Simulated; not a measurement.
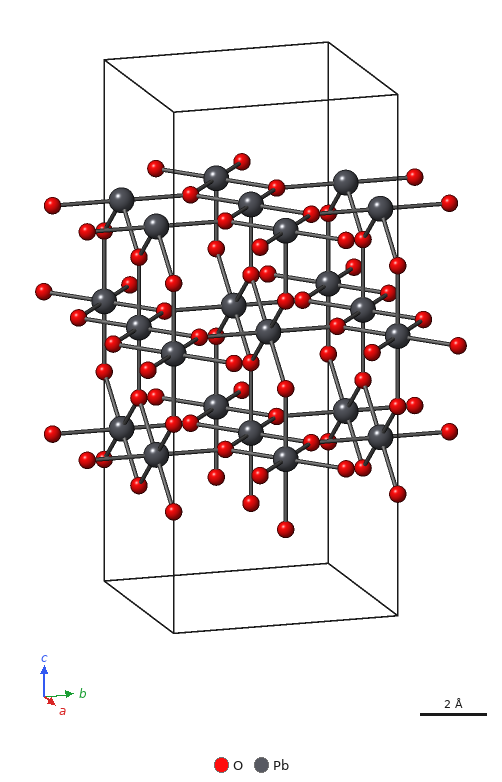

The starting structure (ball-and-stick view of the 2 × 1 repeat of the cell, with the vacuum cut short, seen slightly off an axis; bonded neighbours outside the cell are drawn too). An atom can appear more than once, as a periodic image.

# PbO₂: geometry relaxation (part 1 of 3)

System: PbO₂ (slab, 18 atoms in the cell).
Method: DFT PBE, scalar-relativistic, plane waves, PAW, no spin polarisation.

It belongs to a series of runs on one base structure; here: (1 1 0) slab, atoms relaxed.

Log:
```
Engine: dft, aarch64-unknown-linux-gnu
Pseudopotentials: kind: paw
Pseudopotential: O, paw, valence charge 6, recommended cutoff 420 eV (normal), O.paw
Pseudopotential: Pb, paw, valence charge 14, recommended cutoff 420 eV (normal), Pb.paw
Functional definition: PBE
  parameter kappa = 0.804
  parameter beta = 0.06672455060314922
  exchange = pbe_x(kappa = kappa, mu = beta*pi^2/3)
  correlation = pbe_c(beta = beta)
Crystal: 18 atoms, lattice volume = 603.772 Å³
Basis set: ecut = 420 eV, 11803 PW (Γ), exchange–correlation on 48×100×360 points (8 copies of the dense FFT grid, shifted against one another)
Bands: 96, of which v1, the nominal top of the filled ones, is band 78 counted from 1 (77 counted from 0)
Symmetry: 4 space group operations
Space group: Pmm2 (ITA 25), of the structure as read, at distance tolerance 8.5e-5 Å
k-points: 18 of 50
Non-local potential: O, projectors of the file, l = 0: 2, l = 1: 2, l = 2: 1
Non-local potential: Pb, projectors of the file, l = 0: 2, l = 1: 2, l = 2: 2, l = 3: 2
PAW form: soft (Blöchl's): semilocal exchange-correlation on the pseudo side does not see the compensation charge
PAW one-centre angular grid: O, 110 points (default); XC on 64 Gauss nodes
PAW one-centre angular grid: Pb, 590 points (default); XC on 64 Gauss nodes
Initial density: superposition of atomic densities (neutral atoms: chi_scale 0, normalization atom), corrected by the library's trained network
Initial wavefunctions: pseudopotential atomic-orbital guess
Functional: x = pbe(κ = 0.804, μ = 0.2195149727645171), c = pbe(β = 0.06672455060314922)
SCF iter   1: F=—  HF=-78227.128345 eV  |F-HF|=—  |Δ(HF+E_count)|=         —  Δρ=1.30e-2  dr2=8.37e0  ethr=1.77e-3  p=0.630 e·Å  D=1.89e-1 V/Å  ΔV_dip=-4.60 eV  dr2_dipole=5.03e0  V_vac-E_F(+/−)=4.50/9.10 eV  ⟨swp⟩=7.3  Hψ=8518  notcnv=0  defer=125
efield: sawtooth ramp at fractional position 0.9800 (placed from the atoms, in the widest stretch of the axis that holds none; the zero of the levels goes with the place), width 0.0400; the density the first Hamiltonian is built on has a dipole p = 0.630 e·Å; the dipole correction subtracts the counter field D = 1.89e-1 V/Å, which shifts the + side's vacuum level by -4.60 eV against the − side's; the planar-averaged density in the ramp window peaks in size at 1.1e-5 e/Å³
preconditioner: auto → LDOS  [metal: Δε(μ)=0.003 eV  Ē_g=14.745 eV  σ=0.100 eV  W_gap=0.01  n_scr=114 (ndim 8)  ℏωp=18.9 eV  f_vac=0.529  D(μ)=17.34/eV (n_scr^D=130)  β→1.0]
SCF iter   2: F=—  HF=-78226.924093 eV  |F-HF|=—  |Δ(HF+E_count)|=   2.04e-1  Δρ=1.02e-2  dr2=1.00e0  ethr=1.77e-3  p=0.724 e·Å  D=2.17e-1 V/Å  ΔV_dip=-5.30 eV  dr2_dipole=3.35e-1  V_vac-E_F(+/−)=3.78/9.07 eV  ⟨swp⟩=2.2  Hψ=2130  notcnv=0  defer=171
SCF iter   3: F=—  HF=-78226.952106 eV  |F-HF|=—  |Δ(HF+E_count)|=   2.80e-2  Δρ=9.40e-3  dr2=4.14e-1  ethr=6.43e-4  p=0.705 e·Å  D=2.11e-1 V/Å  ΔV_dip=-5.16 eV  dr2_dipole=1.21e-1  V_vac-E_F(+/−)=3.93/9.08 eV  ⟨swp⟩=2.1  Hψ=1946  notcnv=0  defer=169
SCF iter   4: F=—  HF=-78226.942332 eV  |F-HF|=—  |Δ(HF+E_count)|=   9.77e-3  Δρ=3.33e-3  dr2=4.46e-2  ethr=2.66e-4  p=0.699 e·Å  D=2.09e-1 V/Å  ΔV_dip=-5.11 eV  dr2_dipole=4.41e-3  V_vac-E_F(+/−)=3.99/9.10 eV  ⟨swp⟩=1.0  Hψ=1559  notcnv=0  defer=169
SCF iter   5: F=—  HF=-78226.944567 eV  |F-HF|=—  |Δ(HF+E_count)|=   2.24e-3  Δρ=1.55e-3  dr2=2.09e-2  ethr=2.86e-5  p=0.699 e·Å  D=2.10e-1 V/Å  ΔV_dip=-5.11 eV  dr2_dipole=1.11e-3  V_vac-E_F(+/−)=3.99/9.10 eV  ⟨swp⟩=1.5  Hψ=1696  notcnv=0  defer=169
SCF iter   6: F=—  HF=-78226.944653 eV  |F-HF|=—  |Δ(HF+E_count)|=   8.56e-5  Δρ=9.39e-4  dr2=4.46e-3  ethr=1.34e-5  p=0.703 e·Å  D=2.11e-1 V/Å  ΔV_dip=-5.14 eV  dr2_dipole=3.41e-7  V_vac-E_F(+/−)=3.98/9.12 eV  ⟨swp⟩=1.6  Hψ=1675  notcnv=0  defer=169
SCF iter   7: F=—  HF=-78226.946292 eV  |F-HF|=—  |Δ(HF+E_count)|=   1.64e-3  Δρ=3.20e-4  dr2=8.79e-4  ethr=2.86e-6  p=0.704 e·Å  D=2.11e-1 V/Å  ΔV_dip=-5.15 eV  dr2_dipole=4.55e-5  V_vac-E_F(+/−)=3.98/9.13 eV  ⟨swp⟩=1.3  Hψ=1696  notcnv=0  defer=169
SCF iter   8: F=—  HF=-78226.947139 eV  |F-HF|=—  |Δ(HF+E_count)|=   8.47e-4  Δρ=1.03e-4  dr2=1.12e-4  ethr=5.64e-7  p=0.704 e·Å  D=2.11e-1 V/Å  ΔV_dip=-5.15 eV  dr2_dipole=5.92e-6  V_vac-E_F(+/−)=3.99/9.14 eV  ⟨swp⟩=2.0  Hψ=1972  notcnv=0  defer=169
SCF iter   9: F=—  HF=-78226.947163 eV  |F-HF|=—  |Δ(HF+E_count)|=   2.40e-5  Δρ=5.60e-5  dr2=3.94e-5  ethr=7.20e-8  p=0.704 e·Å  D=2.11e-1 V/Å  ΔV_dip=-5.15 eV  dr2_dipole=5.90e-6  V_vac-E_F(+/−)=3.99/9.14 eV  ⟨swp⟩=1.6  Hψ=1732  notcnv=0  defer=169
iter 10 did not close the SCF: its close was put off until two iterations running show no level that it waits for move by more than its bar (scf_convergence_deferred on its scf_iter line)
SCF iter  10: F=-78226.947167 eV  HF=-78226.947169 eV  |F-HF|=2.38e-6  |Δ(HF+E_count)|=   6.45e-6  Δρ=2.91e-5  dr2=9.28e-6  ethr=6.41e-9  p=0.704 e·Å  D=2.11e-1 V/Å  ΔV_dip=-5.15 eV  dr2_dipole=1.14e-7  V_vac-E_F(+/−)=3.99/9.14 eV  ⟨swp⟩=18.0  Hψ=11119  notcnv=0
iter 11 did not close the SCF: its close was put off until two iterations running show no level that it waits for move by more than its bar (scf_convergence_deferred on its scf_iter line)
SCF iter  11: F=-78226.947175 eV  HF=-78226.947173 eV  |F-HF|=1.06e-6  |Δ(HF+E_count)|=   4.11e-6  Δρ=9.60e-6  dr2=9.96e-7  ethr=5.95e-9  p=0.704 e·Å  D=2.11e-1 V/Å  ΔV_dip=-5.15 eV  dr2_dipole=1.13e-7  V_vac-E_F(+/−)=3.99/9.14 eV  ⟨swp⟩=7.7  Hψ=6448  notcnv=0
SCF iter  12: F=-78226.947175 eV  HF=-78226.947175 eV  |F-HF|=4.93e-7  |Δ(HF+E_count)|=   1.28e-6  Δρ=5.65e-6  dr2=3.02e-7  ethr=6.38e-10  p=0.704 e·Å  D=2.11e-1 V/Å  ΔV_dip=-5.15 eV  dr2_dipole=2.73e-9  V_vac-E_F(+/−)=3.99/9.14 eV  ⟨swp⟩=6.7  Hψ=5608  notcnv=0
SCF 1 converged in 12 iterations: F = -78226.947175 eV  dr2 = 3.02e-7
  greatest PAW one-centre occupation: 0.987 electrons in one spin orbital (limit 2), on the Pb atom at site 8 (counted from 0), in its partial waves of l = 2
relax step   1: F+E_penalty+E_count = -78226.94717521 eV  Δ(F+E_penalty+E_count) = +0.000e0 eV  max|allowed force component| = 2.062e0 eV/Å  Δτ_max = 0.0000 Å  (12 SCF iters, dr2 threshold 1.00e-5 eV, accepted)
Initial density: handed on by an earlier stage of this run
Initial wavefunctions: those handed on with the density
iter 1 solved again at ethr=1.72e-3 eV; its pass at ethr=3.10e-3 eV (dr2=2.68e0 eV) is discarded
SCF iter   1: F=—  HF=-78227.821833 eV  |F-HF|=—  |Δ(HF+E_count)|=         —  Δρ=1.57e-2  dr2=2.68e0  ethr=1.72e-3  p=0.704 e·Å  D=2.11e-1 V/Å  ΔV_dip=-5.15 eV  dr2_dipole=5.01e-1  V_vac-E_F(+/−)=4.08/9.23 eV  ⟨swp⟩=1.1  Hψ=7652  notcnv=0  defer=141
efield: sawtooth ramp at fractional position 0.9800 (handed on by an earlier solve), width 0.0400; the density the first Hamiltonian is built on has a dipole p = 0.704 e·Å; the dipole correction subtracts the counter field D = 2.11e-1 V/Å, which shifts the + side's vacuum level by -5.15 eV against the − side's; the planar-averaged density in the ramp window peaks in size at 5.4e-7 e/Å³
preconditioner: auto → LDOS  [metal: Δε(μ)=0.018 eV  Ē_g=14.742 eV  σ=0.100 eV  W_gap=0.10  n_scr=114 (ndim 8)  ℏωp=18.9 eV  f_vac=0.529  D(μ)=19.33/eV (n_scr^D=148)  β→1.0]
SCF iter   2: F=—  HF=-78227.679167 eV  |F-HF|=—  |Δ(HF+E_count)|=   1.43e-1  Δρ=7.86e-3  dr2=8.03e-1  ethr=1.72e-3  p=0.579 e·Å  D=1.73e-1 V/Å  ΔV_dip=-4.23 eV  dr2_dipole=1.80e-1  V_vac-E_F(+/−)=4.93/9.16 eV  ⟨swp⟩=3.3  Hψ=3008  notcnv=0  defer=141
SCF iter   3: F=—  HF=-78227.683881 eV  |F-HF|=—  |Δ(HF+E_count)|=   4.71e-3  Δρ=9.41e-3  dr2=5.22e-1  ethr=5.15e-4  p=0.642 e·Å  D=1.93e-1 V/Å  ΔV_dip=-4.70 eV  dr2_dipole=3.05e-3  V_vac-E_F(+/−)=4.43/9.13 eV  ⟨swp⟩=2.7  Hψ=3454  notcnv=0  defer=201
SCF iter   4: F=—  HF=-78227.606811 eV  |F-HF|=—  |Δ(HF+E_count)|=   7.71e-2  Δρ=6.55e-3  dr2=1.98e-1  ethr=3.35e-4  p=0.614 e·Å  D=1.84e-1 V/Å  ΔV_dip=-4.49 eV  dr2_dipole=2.49e-2  V_vac-E_F(+/−)=4.64/9.13 eV  ⟨swp⟩=2.1  Hψ=2863  notcnv=0  defer=201
SCF iter   5: F=—  HF=-78227.605785 eV  |F-HF|=—  |Δ(HF+E_count)|=   1.03e-3  Δρ=3.01e-3  dr2=3.44e-2  ethr=1.27e-4  p=0.614 e·Å  D=1.84e-1 V/Å  ΔV_dip=-4.49 eV  dr2_dipole=4.46e-4  V_vac-E_F(+/−)=4.62/9.11 eV  ⟨swp⟩=1.4  Hψ=1821  notcnv=0  defer=197
SCF iter   6: F=—  HF=-78227.606555 eV  |F-HF|=—  |Δ(HF+E_count)|=   7.70e-4  Δρ=1.19e-3  dr2=1.08e-2  ethr=2.21e-5  p=0.615 e·Å  D=1.84e-1 V/Å  ΔV_dip=-4.50 eV  dr2_dipole=1.05e-4  V_vac-E_F(+/−)=4.60/9.10 eV  ⟨swp⟩=1.9  Hψ=1874  notcnv=0  defer=197
SCF iter   7: F=—  HF=-78227.609344 eV  |F-HF|=—  |Δ(HF+E_count)|=   2.79e-3  Δρ=6.40e-4  dr2=3.27e-3  ethr=6.92e-6  p=0.615 e·Å  D=1.84e-1 V/Å  ΔV_dip=-4.50 eV  dr2_dipole=3.83e-6  V_vac-E_F(+/−)=4.60/9.09 eV  ⟨swp⟩=1.8  Hψ=1876  notcnv=0  defer=197
SCF iter   8: F=—  HF=-78227.610443 eV  |F-HF|=—  |Δ(HF+E_count)|=   1.10e-3  Δρ=2.50e-4  dr2=4.88e-4  ethr=2.10e-6  p=0.614 e·Å  D=1.84e-1 V/Å  ΔV_dip=-4.49 eV  dr2_dipole=7.27e-6  V_vac-E_F(+/−)=4.60/9.09 eV  ⟨swp⟩=1.8  Hψ=1912  notcnv=0  defer=197
SCF iter   9: F=—  HF=-78227.610701 eV  |F-HF|=—  |Δ(HF+E_count)|=   2.57e-4  Δρ=1.31e-4  dr2=1.28e-4  ethr=3.13e-7  p=0.614 e·Å  D=1.84e-1 V/Å  ΔV_dip=-4.49 eV  dr2_dipole=3.34e-6  V_vac-E_F(+/−)=4.60/9.09 eV  ⟨swp⟩=1.9  Hψ=2134  notcnv=0  defer=196
SCF iter  10: F=-78227.610754 eV  HF=-78227.610760 eV  |F-HF|=5.89e-6  |Δ(HF+E_count)|=   5.93e-5  Δρ=6.22e-5  dr2=3.18e-5  ethr=6.41e-8  p=0.614 e·Å  D=1.84e-1 V/Å  ΔV_dip=-4.49 eV  dr2_dipole=5.35e-9  V_vac-E_F(+/−)=4.60/9.09 eV  ⟨swp⟩=16.2  Hψ=9614  notcnv=0
SCF 2 converged in 10 iterations: F = -78227.610754 eV  dr2 = 3.18e-5
[... from here on the iterations of each SCF are left out, up to the last one ...]
relax step   2: F+E_penalty+E_count = -78227.61075417 eV  Δ(F+E_penalty+E_count) = -6.636e-1 eV  max|allowed force component| = 1.006e0 eV/Å  Δτ_max = 0.1949 Å  (10 SCF iters, dr2 threshold 1.00e-4 eV, accepted)
efield: sawtooth ramp at fractional position 0.9800 (handed on by an earlier solve), width 0.0400; the density the first Hamiltonian is built on has a dipole p = 0.614 e·Å; the dipole correction subtracts the counter field D = 1.84e-1 V/Å, which shifts the + side's vacuum level by -4.49 eV against the − side's; the planar-averaged density in the ramp window peaks in size at 4.3e-6 e/Å³
preconditioner: auto → LDOS  [metal: Δε(μ)=0.025 eV  Ē_g=14.832 eV  σ=0.100 eV  W_gap=0.14  n_scr=114 (ndim 8)  ℏωp=18.9 eV  f_vac=0.526  D(μ)=18.15/eV (n_scr^D=132)  β→1.0]
SCF 3 converged in 10 iterations: F = -78227.849827 eV  dr2 = 1.11e-5
relax step   3: F+E_penalty+E_count = -78227.84982655 eV  Δ(F+E_penalty+E_count) = -2.391e-1 eV  max|allowed force component| = 3.439e-1 eV/Å  Δτ_max = 0.1916 Å  (10 SCF iters, dr2 threshold 6.32e-5 eV, accepted)
efield: sawtooth ramp at fractional position 0.9800 (handed on by an earlier solve), width 0.0400; the density the first Hamiltonian is built on has a dipole p = 0.520 e·Å; the dipole correction subtracts the counter field D = 1.56e-1 V/Å, which shifts the + side's vacuum level by -3.80 eV against the − side's; the planar-averaged density in the ramp window peaks in size at 6.2e-6 e/Å³
preconditioner: auto → LDOS  [metal: Δε(μ)=0.003 eV  Ē_g=14.905 eV  σ=0.100 eV  W_gap=0.02  n_scr=114 (ndim 8)  ℏωp=18.9 eV  f_vac=0.525  D(μ)=18.02/eV (n_scr^D=132)  β→1.0]
SCF 4 converged in 9 iterations: F = -78227.885246 eV  dr2 = 8.47e-6
relax step   4: F+E_penalty+E_count = -78227.88524561 eV  Δ(F+E_penalty+E_count) = -3.542e-2 eV  max|allowed force component| = 1.643e-1 eV/Å  Δτ_max = 0.0438 Å  (9 SCF iters, dr2 threshold 1.38e-5 eV, accepted)
efield: sawtooth ramp at fractional position 0.9800 (handed on by an earlier solve), width 0.0400; the density the first Hamiltonian is built on has a dipole p = 0.527 e·Å; the dipole correction subtracts the counter field D = 1.58e-1 V/Å, which shifts the + side's vacuum level by -3.85 eV against the − side's; the planar-averaged density in the ramp window peaks in size at 5.6e-6 e/Å³
preconditioner: auto → LDOS  [metal: Δε(μ)=0.007 eV  Ē_g=14.876 eV  σ=0.100 eV  W_gap=0.04  n_scr=114 (ndim 8)  ℏωp=18.9 eV  f_vac=0.525  D(μ)=17.79/eV (n_scr^D=130)  β→1.0]
SCF 5 converged in 9 iterations: F = -78227.893571 eV  dr2 = 6.72e-7
relax step   5: F+E_penalty+E_count = -78227.89357061 eV  Δ(F+E_penalty+E_count) = -8.325e-3 eV  max|allowed force component| = 6.405e-2 eV/Å  Δτ_max = 0.0399 Å  (9 SCF iters, dr2 threshold 3.16e-6 eV, accepted)
efield: sawtooth ramp at fractional position 0.9800 (handed on by an earlier solve), width 0.0400; the density the first Hamiltonian is built on has a dipole p = 0.531 e·Å; the dipole correction subtracts the counter field D = 1.59e-1 V/Å, which shifts the + side's vacuum level by -3.88 eV against the − side's; the planar-averaged density in the ramp window peaks in size at 5.5e-6 e/Å³
preconditioner: auto → LDOS  [metal: Δε(μ)=0.005 eV  Ē_g=14.868 eV  σ=0.100 eV  W_gap=0.03  n_scr=114 (ndim 8)  ℏωp=18.9 eV  f_vac=0.524  D(μ)=17.80/eV (n_scr^D=130)  β→1.0]
SCF 6 converged in 9 iterations: F = -78227.894129 eV  dr2 = 2.45e-7
relax step   6: F+E_penalty+E_count = -78227.89412887 eV  Δ(F+E_penalty+E_count) = -5.583e-4 eV  max|allowed force component| = 2.074e-2 eV/Å  Δτ_max = 0.0124 Å  (9 SCF iters, dr2 threshold 6.24e-7 eV, accepted)
```

Cost: the PBE relaxation behind this (18 atoms in its input) took 5.2 min of wall time on 4 threads of Arm Neoverse V1, with a peak memory of 1.9 GiB. The command was `dft run input.yaml --threads 4 --pin off --max-ram 10240MiB --backend cpu --events-out ev --progress --plain --runs-dir out`. The host was shared, so the time is rough. The program was a development build.
